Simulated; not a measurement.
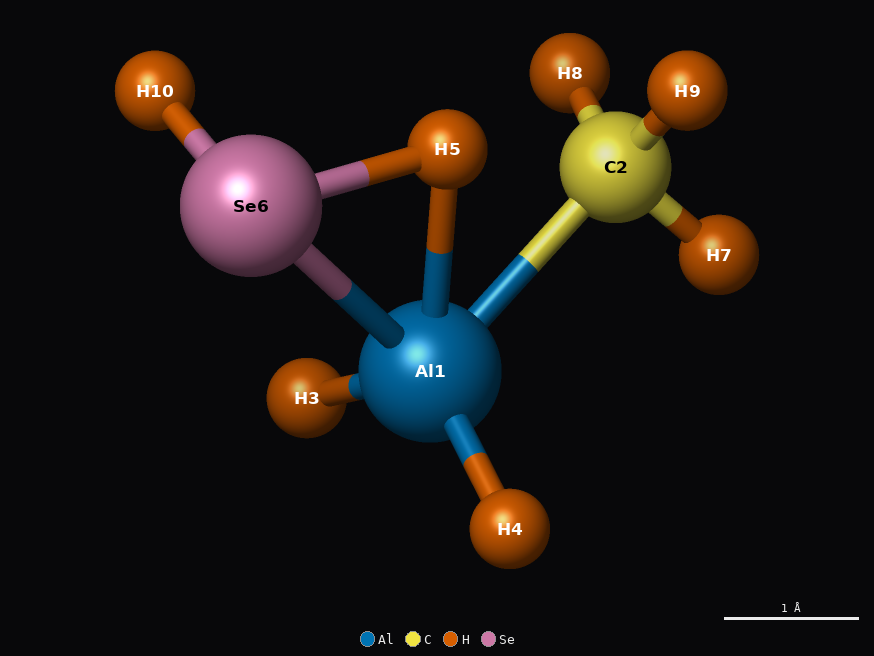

Source: calculation with the program.

The view is orthographic, and the bar gives the scale. Geometry: start.

Give an XYZ file in the frame of the picture: x to the right, y up, z towards the viewer, origin at the mean of the atomic positions.

```xyz
10
CH7AlSe
Al  -0.29  -1.03  -0.15
C    1.09   0.49  -0.46
H   -1.21  -1.23  -1.43
H    0.30  -2.21   0.74
H   -0.16   0.62   0.85
Se  -1.63   0.20   1.62
H    1.87  -0.16  -0.91
H    0.75   1.19  -1.23
H    1.63   1.06   0.32
H   -2.35   1.06   0.66
```

Timing: the PBE0-D4/def2-SVP run behind this (10 atoms in its input) took 54 s on 4 threads of Arm Neoverse V1. The host was shared with other jobs. The program was a development build.
